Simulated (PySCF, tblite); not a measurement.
Molecule: C₃H₆Ge₂O₃, SMILES [CH3][Ge]1([GeH3])[C](=O)O[C]1=O, singlet.

```xyz
14

C     -0.8445     1.8068     0.0736
Ge    -0.1106    -0.0505    -0.0133
Ge     2.3311    -0.0725     0.1531
C     -1.2969    -1.4329     0.9091
O     -1.6286    -1.8018     1.9846
O     -1.7555    -1.9733    -0.2674
C     -1.1429    -1.2757    -1.2799
O     -1.3174    -1.4852    -2.4325
H     -1.9262     1.8052    -0.0346
H     -0.4107     2.4102    -0.7207
H     -0.5865     2.2559     1.0302
H      2.9916    -0.5780    -1.0939
H      2.8330    -0.9210     1.2820
H      2.8633     1.3124     0.3875
```

GIAO shifts, PBE0/pcSseg-1 with PySCF 2.14.0, at a GFN2-xTB geometry (a minimum by its frequencies), against TMS for ¹³C and H₂O for ¹⁷O computed at the same level (¹⁷O: a single water molecule, while the usual scale starts at liquid water and gives values some tens of ppm lower). Gas phase, fully decoupled, line heights follow the number of nuclei, widths are arbitrary (no quadrupolar broadening); values of one conformer, averaged over methyl-type rotors and exact or near symmetry.

### Which ¹³C signals does it give?

2 signals.


| δ (ppm) | nuclei | atoms |
| --- | --- | --- |
| 184.5 | 2 | C4, C7 |
| 4.6 | 1 | C1 |

### How many ¹⁷O lines appear, and where?

2 signals.


```
δ (ppm)  nuclei   atoms
  536.6       2  O5, O8
  496.0       1      O6
```

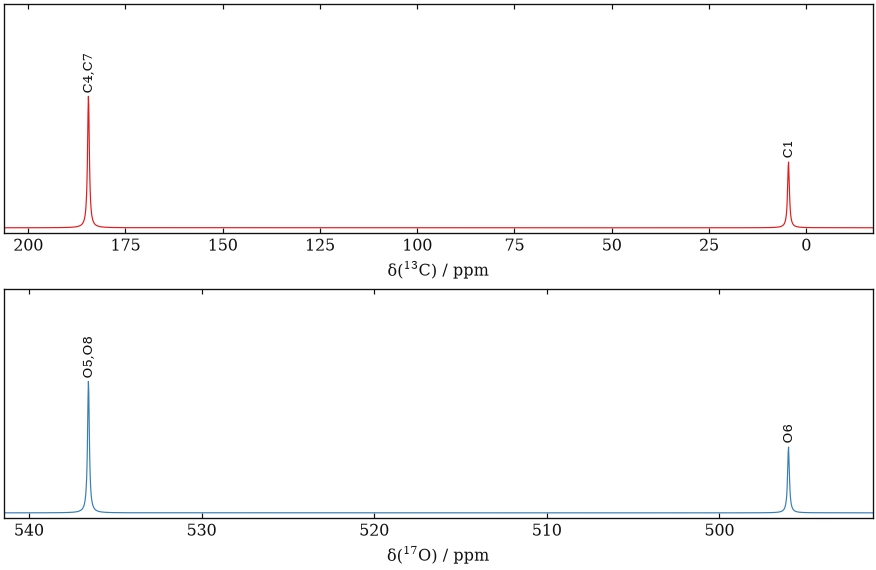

Known limits of this run: the tight-binding geometry is rougher than a DFT one and adds to the error; relativity, spin-orbit coupling included, is left out, which matters for Ge nuclei and their neighbours.

Wall time with 14 atoms in the input: PBE0/pcSseg-1 NMR shielding in PySCF, 97 s, on one thread of Arm Neoverse N1. The hosts were shared with other jobs, which can slow a run.
